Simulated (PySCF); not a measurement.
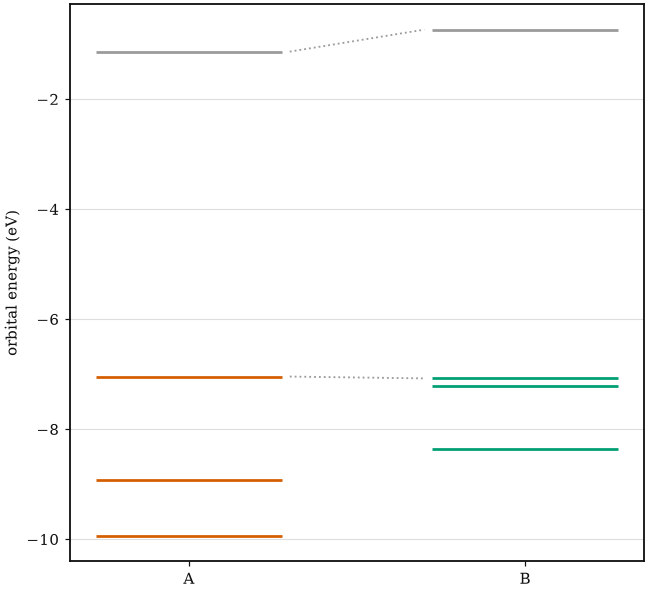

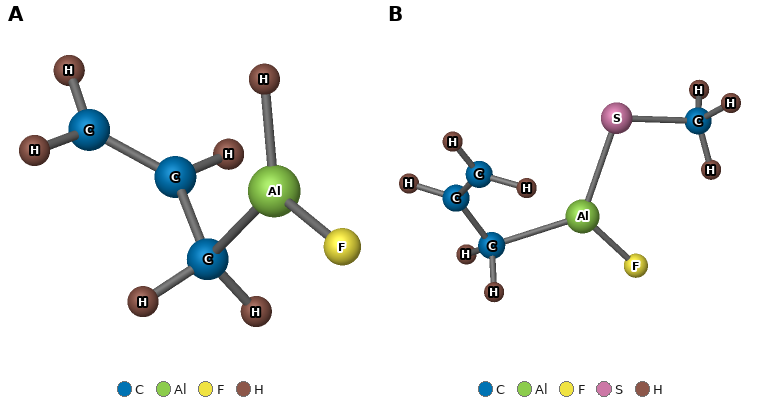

Related molecules: A is C₃H₆AlF, SMILES C=C[CH2][AlH][F], singlet; B is C₄H₈AlFS, SMILES C=C[CH2][Al]([F])[S]C, singlet. Frontier orbital energies, PBE0/def2-SVPD, PySCF 2.14.0, at a GFN2-xTB geometry (no frequency check); drawn are at most three filled levels and, in grey, the LUMO with any level within 0.03 eV of it; dotted lines join the HOMOs and the LUMOs.

### What does the change do to the frontier levels?

From A to B the HOMO hardly moves and the LUMO rises by 0.40 eV, so the separation goes from 5.91 to 6.34 eV.

Limits of at least one run: one conformer of a flexible molecule; the tight-binding geometry is rougher than a DFT one and adds to the error.

Time and hardware: of two timed runs behind this (TDDFT PBE0/def2-SVPD), the shorter took 35 s of wall time and the longer 54 s, on one thread of Intel Xeon at 2.5 GHz or Intel Xeon at 2.7 GHz. Shared hosts.
